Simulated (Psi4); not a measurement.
## Single-point calculation of AlH₂O (charge +1)

System: AlH₂O, charge +1.
Method: OMP2/def2-TZVPP, RHF (Psi4 1.11).

The run did not end well. The geometry is that of the parent species in another charge or spin state. The geometry comes from this level: PBE0-D4/def2-TZVP.

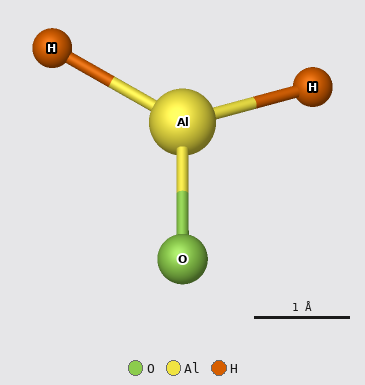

The input geometry (ball-and-stick view, seen at an oblique angle). Sticks mark near contacts. Bond lengths as drawn: Al–H 1.58 Å and Al–O 1.73 Å.

**The input (run.py)**
```python
import psi4

psi4.set_memory(1600000000)
psi4.set_num_threads(1)
psi4.set_output_file('psi4.out', False)

m = psi4.geometry("""
1 1
O      0.062600    -0.856300     1.401400
Al     0.011300     0.029900    -0.080400
H     -1.149600    -0.360800    -1.076000
H      1.131100     1.126800    -0.265300
symmetry c1
""")

psi4.set_options({
    'puream': True,
    'e_convergence': 1e-09,
    'd_convergence': 1e-08,
    'scf_type': 'pk',
    'num_frozen_docc': 6,
})

e = psi4.energy("omp2/def2-TZVPP")
print('E =', round(e, 9))
```

Run on 1 thread of Intel Xeon (Granite Rapids), 64 GiB of memory available, shared host.

Launch command:
```bash
python run.py
```

**The program's output**
```
Psi4 1.11 release

   => Loading Basis Set <=

    Name: DEF2-TZVPP
    Role: ORBITAL
    Keyword: BASIS

         ---------------------------------------------------------
                                   SCF
                              RHF Reference
                        1 Threads,   1525 MiB Core
         ---------------------------------------------------------

  ==> Geometry <==

    Molecular point group: c1
    Full point group: C1

    Geometry (in Angstrom), charge = 1, multiplicity = 1:

       Center              X                  Y                   Z               Mass
    ------------   -----------------  -----------------  -----------------  -----------------
         O            0.033983238713    -0.586970438891     0.981456041291    15.994914619570
         AL          -0.017316761287     0.299229561109    -0.500343958709    26.981538530000
         H           -1.178216761287    -0.091470438891    -1.495943958709     1.007825032230
         H            1.102483238713     1.396129561109    -0.685243958709     1.007825032230

  Running in c1 symmetry.

  Rotational constants: A =      4.14450  B =      0.50513  C =      0.45025 [cm^-1]
  Rotational constants: A = 124248.94045  B =  15143.29130  C =  13498.15465 [MHz]
  Nuclear repulsion =   43.785130971524083

  Charge       = 1
  Multiplicity = 1
  Electrons    = 22
  Nalpha       = 11
  Nbeta        = 11

  ==> Algorithm <==

  SCF Algorithm Type is PK.
  DIIS enabled.
  MOM disabled.
  Fractional occupation disabled.
  Guess Type is SAD.
  Energy threshold   = 1.00e-09
  Density threshold  = 1.00e-08
  Integral threshold = 1.00e-12

  ==> Primary Basis <==

  Basis Set: DEF2-TZVPP
    Blend: DEF2-TZVPP
    Number of shells: 37
    Number of basis functions: 101
    Number of Cartesian functions: 114
    Spherical Harmonics?: true
    Max angular momentum: 3

  ==> Integral Setup <==

  Using in-core PK algorithm.
   Calculation information:
      Number of atoms:                   4
      Number of AO shells:              37
      Number of primitives:             63
      Number of atomic orbitals:       114
      Number of basis functions:       101

      Integral cutoff                 1.00e-12
      Number of threads:                 1

  Performing in-core PK
  Using 26537952 doubles for integral storage.
  We computed 235369 shell quartets total.
  Whereas there are 247456 unique shell quartets.

  ==> DiskJK: Disk-Based J/K Matrices <==

    J tasked:                  Yes
    K tasked:                  Yes
    wK tasked:                  No
    Memory [MiB]:             1144
    Schwarz Cutoff:          1E-12

  Minimum eigenvalue in the overlap matrix is 5.7361100833E-03.
  Reciprocal condition number of the overlap matrix is 1.2886709552E-03.
    Using symmetric orthogonalization.

  ==> Pre-Iterations <==

  SCF Guess: Superposition of Atomic Densities via on-the-fly atomic UHF (no occupation information).

   -------------------------
    Irrep   Nso     Nmo
   -------------------------
     A        101     101
   -------------------------
    Total     101     101
   -------------------------

  ==> Iterations <==

                        Total Energy        Delta E     RMS |[F,P]|

   @RHF iter SAD:  -316.77618371292834   -3.16776e+02   0.00000e+00
   @RHF iter   1:  -316.98977497788718   -2.13591e-01   7.21426e-03 DIIS/ADIIS
   @RHF iter   2:  -316.11397722426079    8.75798e-01   1.54313e-02 DIIS/ADIIS
   @RHF iter   3:  -317.38169805168422   -1.26772e+00   3.94904e-03 DIIS/ADIIS
   @RHF iter   4:  -317.45098320839264   -6.92852e-02   2.19704e-03 DIIS/ADIIS
   @RHF iter   5:  -317.48140977766786   -3.04266e-02   5.51014e-04 DIIS/ADIIS
   @RHF iter   6:  -317.48395381786776   -2.54404e-03   6.52302e-05 DIIS
   @RHF iter   7:  -317.48403375364268   -7.99358e-05   3.18057e-05 DIIS
   @RHF iter   8:  -317.48405242501735   -1.86714e-05   1.06347e-05 DIIS
   @RHF iter   9:  -317.48405415602440   -1.73101e-06   2.42329e-06 DIIS
   @RHF iter  10:  -317.48405418914643   -3.31220e-08   1.73528e-07 DIIS
   @RHF iter  11:  -317.48405418971356   -5.67127e-10   5.34316e-08 DIIS
   @RHF iter  12:  -317.48405418979121   -7.76481e-11   9.03630e-09 DIIS
  Energy and wave function converged.

  ==> Post-Iterations <==

    Orbital Energies [Eh]
    ---------------------

    Doubly Occupied:

       1A    -58.757382     2A    -21.057721     3A     -5.175515
       4A     -3.490524     5A     -3.489111     6A     -3.487295
       7A     -1.646496     8A     -0.990557     9A     -0.938940
      10A     -0.763710    11A     -0.688794

    Virtual:

      12A     -0.381834    13A     -0.164361    14A     -0.112322
      15A     -0.069518    16A     -0.011289    17A      0.020391
      18A      0.034547    19A      0.071884    20A      0.090908
      21A      0.091601    22A      0.119482    23A      0.155646
      24A      0.207061    25A      0.255221    26A      0.319376
      27A      0.372520    28A      0.393560    29A      0.417303
      30A      0.455183    31A      0.572715    32A      0.579439
      33A      0.602212    34A      0.616271    35A      0.620501
      36A      0.673593    37A      0.680092    38A      0.709566
      39A      0.711227    40A      0.783180    41A      0.819026
      42A      0.837458    43A      0.909168    44A      1.034632
      45A      1.037659    46A      1.042508    47A      1.284358
      48A      1.372135    49A      1.456043    50A      1.486628
      51A      1.527166    52A      1.796339    53A      1.877731
      54A      1.881350    55A      1.936929    56A      1.951794
      57A      2.160240    58A      2.624491    59A      2.646881
      60A      2.683959    61A      2.804306    62A      2.871385
      63A      3.126718    64A      3.174467    65A      3.209060
      66A      3.283980    67A      3.302636    68A      3.313881
      69A      3.363528    70A      3.369386    71A      3.375905
      72A      3.516045    73A      3.540971    74A      3.641789
      75A      3.683761    76A      3.689977    77A      3.846473
      78A      3.971681    79A      3.980575    80A      4.014956
      81A      4.112655    82A      4.271418    83A      4.459933
      84A      4.587586    85A      5.122129    86A      5.136642
      87A      5.165051    88A      5.175934    89A      5.232494
      90A      5.244993    91A      5.245253    92A      6.316767
      93A      6.336392    94A      6.612213    95A      6.648421
      96A      6.763337    97A      8.614689    98A      9.594765
      99A      9.938399   100A      9.997505   101A     44.352242

    Final Occupation by Irrep:
              A
    DOCC [    11 ]
    NA   [    11 ]
    NB   [    11 ]

  @RHF Final Energy:  -317.48405418979121

   => Energetics <=

    Nuclear Repulsion Energy =             43.7851309715240831
    One-Electron Energy =                -521.5662821029673069
    Two-Electron Energy =                 160.2970969416520006
    Total Energy =                       -317.4840541897912090

Computation Completed

Properties will be evaluated at   0.000000,   0.000000,   0.000000 [a0]

Properties computed using the SCF density matrix

 Multipole Moments:

 ------------------------------------------------------------------------------------
     Multipole            Electronic (a.u.)      Nuclear  (a.u.)        Total (a.u.)
 ------------------------------------------------------------------------------------

 L = 1.  Multiply by 2.5417464519 to convert [e a0] to [Debye]
 Dipole X            :          0.0456247           -0.0547747           -0.0091499
 Dipole Y            :         -0.7835359            0.9427464            0.1592105
 Dipole Z            :          1.3096104           -1.5760525           -0.2664421
 Magnitude           :                                                    0.3105207

 ------------------------------------------------------------------------------------

	total time  =          2 seconds =       0.03 minutes
  Constructing Basis Sets for DFOCC...

   => Loading Basis Set <=

    Name: (DEF2-TZVPP AUX)
    Role: JKFIT
    Keyword: DF_BASIS_SCF

   => Loading Basis Set <=

    Name: (DEF2-TZVPP AUX)
    Role: RIFIT
    Keyword: DF_BASIS_CC

  Module DFOCC Options:
  ----------------------------------------------------------------------------
  ACTIVE                        => (empty)
  BASIS_RELATIVISTIC            => (empty)
  BENCH                         => (empty)
  CC_DIIS_MAX_VECS              => (empty)
  CC_DIIS_MIN_VECS              => (empty)
  CC_LAMBDA                     => (empty)
  CC_MAXITER                    => (empty)
  CC_TYPE                       => (empty)
  CHOLESKY                      => FALSE           !
  CHOLESKY_TOLERANCE            => (empty)
  CI_TYPE                       => (empty)
  COMPUT_S2                     => (empty)
  CUBEPROP_BASIS_FUNCTIONS      => (empty)
  CUBEPROP_FILEPATH             => (empty)
  CUBEPROP_ISOCONTOUR_THRESHOLD => (empty)
  CUBEPROP_ORBITALS             => (empty)
  CUBEPROP_TASKS                => (empty)
  CUBIC_BASIS_TOLERANCE         => (empty)
  CUBIC_BLOCK_MAX_POINTS        => (empty)
  CUBIC_GRID_OVERAGE            => (empty)
  CUBIC_GRID_SPACING            => (empty)
  CUTOFF                        => (empty)
  DDX                           => (empty)
  DEBUG                         => (empty)
  DERTYPE                       => (empty)
  DF_BASIS_CC                   => (empty)
  DIE_IF_NOT_CONVERGED          => (empty)
  DKH_ORDER                     => (empty)
  DOCC                          => (empty)
  DO_DIIS                       => (empty)
  DO_LEVEL_SHIFT                => (empty)
  DO_SCS                        => FALSE           !
  DO_SOS                        => FALSE           !
  E3_SCALE                      => (empty)
  EKT_IP                        => (empty)
  EXTERNAL_POTENTIAL_SYMMETRY   => (empty)
  E_CONVERGENCE                 => 1e-09           !
  FREEZE_CORE                   => (empty)
  FREEZE_CORE_POLICY            => (empty)
  FROZEN_DOCC                   => (empty)
  FROZEN_UOCC                   => (empty)
  HESS_TYPE                     => (empty)
  INTEGRAL_CUTOFF               => (empty)
  INTEGRAL_PACKAGE              => (empty)
  LEVEL_SHIFT                   => (empty)
  LINEQ_SOLVER                  => (empty)
  LITERAL_CFOUR                 => (empty)
  LS_THC_BASIS_TOLERANCE        => (empty)
  LS_THC_DF                     => (empty)
  LS_THC_PRUNING_SCHEME         => (empty)
  LS_THC_RADIAL_POINTS          => (empty)
  LS_THC_SPHERICAL_POINTS       => (empty)
  LS_THC_S_EPSILON              => (empty)
  LS_THC_WEIGHTS_TOLERANCE      => (empty)
  MAT_NUM_COLUMN_PRINT          => (empty)
  MAX_MOGRAD_CONVERGENCE        => (empty)
  MAX_RADIAL_MOMENT             => (empty)
  MBIS_D_CONVERGENCE            => (empty)
  MBIS_MAXITER                  => (empty)
  MBIS_PRUNING_SCHEME           => (empty)
  MBIS_RADIAL_POINTS            => (empty)
  MBIS_SPHERICAL_POINTS         => (empty)
  MOLDEN_WITH_VIRTUAL           => (empty)
  MOLDEN_WRITE                  => (empty)
  MO_DIIS_NUM_VECS              => (empty)
  MO_MAXITER                    => (empty)
  MO_STEP_MAX                   => (empty)
  MP2_AMP_TYPE                  => (empty)
  MP2_OS_SCALE                  => (empty)
  MP2_SOS_SCALE                 => (empty)
  MP2_SOS_SCALE2                => (empty)
  MP2_SS_SCALE                  => (empty)
  MP2_TYPE                      => (empty)
  MP_TYPE                       => (empty)
  NAT_ORBS                      => FALSE           !
  NUM_FROZEN_DOCC               => 6               !
  NUM_FROZEN_UOCC               => (empty)
  NUM_GPUS                      => (empty)
  OCC_ORBS_PRINT                => (empty)
  OEPROP                        => (empty)
  OO_SCALE                      => (empty)
  OPT_METHOD                    => (empty)
  ORBITAL_OPTIMIZER_PACKAGE     => (empty)
  ORB_OPT                       => TRUE            !
  ORB_RESP_SOLVER               => (empty)
  ORTH_TYPE                     => (empty)
  PARENT_SYMMETRY               => (empty)
  PCG_BETA_TYPE                 => (empty)
  PCG_CONVERGENCE               => (empty)
  PCG_MAXITER                   => (empty)
  PCM                           => (empty)
  PE                            => (empty)
  PPL_TYPE                      => (empty)
  PRINT                         => (empty)
  PRINT_NOONS                   => (empty)
  PROPERTIES                    => (empty)
  PROPERTIES_ORIGIN             => (empty)
  PUREAM                        => TRUE            !
  QCHF                          => (empty)
  QC_MODULE                     => (empty)
  RAS1                          => (empty)
  RAS2                          => (empty)
  RAS3                          => (empty)
  RAS4                          => (empty)
  READ_SCF_3INDEX               => (empty)
  REGULARIZATION                => (empty)
  REG_PARAM                     => (empty)
  RELATIVISTIC                  => (empty)
  REMP_A                        => (empty)
  RESTRICTED_DOCC               => (empty)
  RESTRICTED_UOCC               => (empty)
  RMS_MOGRAD_CONVERGENCE        => (empty)
  R_CONVERGENCE                 => (empty)
  SCF_TYPE                      => PK              !
  SCREENING                     => (empty)
  SCS_TYPE                      => (empty)
  SOCC                          => (empty)
  SOS_TYPE                      => (empty)
  TRIPLES_IABC_TYPE             => (empty)
  WFN                           => (empty)
  WFN_TYPE                      => DF-OMP2         !
  WRITER_FILE_LABEL             => (empty)
  ZORA_BASIS_TOLERANCE          => (empty)
  ZORA_NR_DEBUG                 => (empty)
  ZORA_PRUNING_SCHEME           => (empty)
  ZORA_RADIAL_POINTS            => (empty)
  ZORA_SPHERICAL_POINTS         => (empty)

	Warning: cc_lambda option is changed to TRUE
	For this residual convergence, default PCG convergence is:     1.00e-07
	For this energy convergence, default RMS orbital gradient is:     3.16e-07
	For this energy convergence, default MAX orbital gradient is:     2.00e-06

 ==============================================================================
 ==============================================================================
 ==============================================================================

                      DF-OMP2 (DF-OO-MP2)

 ==============================================================================
 ==============================================================================
 ==============================================================================

	MO Hessian type is changed to 'HF'
	MO spaces...

	 FC   OCC   VIR   FV
	----------------------
	  6    5    90    0
	Number of basis functions in the DF-HF basis: 241
	Number of basis functions in the DF-CC basis: 259

	Minimum required memory for amplitudes:      4.63 MB

	Computing DF-MP2 energy using SCF MOs (Canonical DF-MP2)...
	=======================================================================
	Nuclear Repulsion Energy (a.u.)    :    43.78513097152408
	DF-HF Energy (a.u.)                :  -317.48405418979121
	REF Energy (a.u.)                  :  -317.48405418979121
	DF-MP2 Correlation Energy (a.u.)   :    -0.25681985298138
	DF-MP2 Total Energy (a.u.)         :  -317.74087404277259
	=======================================================================

	Number of independent-pairs: 1020

 ==============================================================================
 ================ Performing DF-OMP2 iterations... ============================
 ==============================================================================
	            Minimizing DF-MP2-L Functional
	            ------------------------------
 Iter       E_total           DE           RMS MO Grad      MAX MO Grad      RMS T2
 ----    ---------------    ----------     -----------      -----------     ----------
	successfully fired up coupled DIIS...
   1     -317.7963771607     -5.55e-02       4.85e-03         6.14e-02        4.00e-04
   2     -317.8243720961     -2.80e-02       3.32e-03         3.90e-02        3.12e-04
   3     -317.8317240400     -7.35e-03       1.35e-03         2.00e-02        7.97e-05
   4     -317.8240800572      7.64e-03       4.66e-03         7.41e-02        2.14e-04
   5     -317.8257472181     -1.67e-03       2.09e-03         5.32e-02        1.30e-04
   6     -317.8226201854      3.13e-03       2.32e-03         6.04e-02        1.47e-04
   7     -317.8306855749     -8.07e-03       1.59e-03         3.74e-02        8.70e-05
   8     -317.7832027319      4.75e-02       8.86e-03         1.36e-01        2.48e-04
   9     -317.7783221925      4.88e-03       9.08e-03         1.51e-01        2.63e-04
  10     -317.7766850429      1.64e-03       9.17e-03         1.54e-01        2.66e-04
[... 80 lines of further cycles ...]
  91     -317.7766352919     -1.70e-09       9.17e-03         1.54e-01        2.66e-04
  92     -317.7766352913      5.66e-10       9.17e-03         1.54e-01        2.66e-04
  93     -317.7766352920     -7.09e-10       9.17e-03         1.54e-01        2.66e-04
  94     -317.7766352914      6.67e-10       9.17e-03         1.54e-01        2.66e-04
  95     -317.7766352920     -6.25e-10       9.17e-03         1.54e-01        2.66e-04
  96     -317.7766352905      1.53e-09       9.17e-03         1.54e-01        2.66e-04
  97     -317.7766352917     -1.23e-09       9.17e-03         1.54e-01        2.66e-04
  98     -317.7766352916      1.20e-10       9.17e-03         1.54e-01        2.66e-04
  99     -317.7766352914      2.00e-10       9.17e-03         1.54e-01        2.66e-04
 100     -317.7766352919     -5.45e-10       9.17e-03         1.54e-01        2.66e-04

 ======================== DF-OMP2 IS NOT CONVERGED IN 100 ITERATIONS ==========
```

**What the run reported**

```tsv
quantity	value
outcome	not converged
wall time	30 s
peak memory	0.39 GiB
```

The run did not converge: “Fatal Error: DF-OCC iterations did not converge” Its last values are not results.
